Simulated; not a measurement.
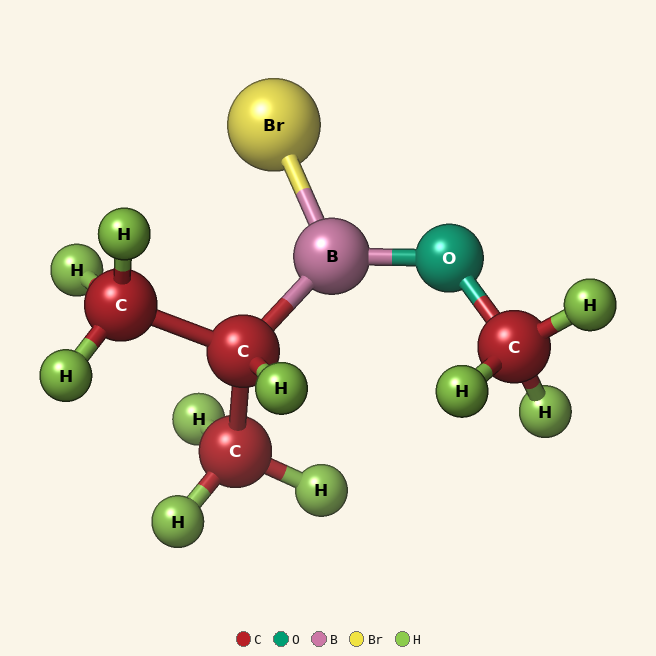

Computed geometry: PBE0-D4/def2-TZVP optimisation. No frequency run is at hand to confirm it as a minimum. Program: an electronic-structure code.

Compare HOMO energy (eV), vertical IP (eV) at these levels: B3LYP-D4/def2-TZVPP; PBE-D4/def2-TZVPP; PBE0-D4/def2-TZVPP; r2SCAN-D4/def2-TZVPP; ωB97M-V/def2-TZVPP; ωB97X-V/def2-TZVPP.

```tsv
level	HOMO energy (eV)	vertical IP (eV)
B3LYP-D4/def2-TZVPP	−7.60	9.90
PBE-D4/def2-TZVPP	−6.58	9.45
PBE0-D4/def2-TZVPP	−7.87	9.90
r2SCAN-D4/def2-TZVPP	−6.88	9.63
ωB97M-V/def2-TZVPP	−10.12	10.15
ωB97X-V/def2-TZVPP	−10.25	10.21
```

Time and hardware: 12 timed runs behind this needed 7.5 to 38 s of wall time each (median 18 s), on one NVIDIA H100 GPU, with 2 threads (processor not recorded). Some shared GPUs; development build.
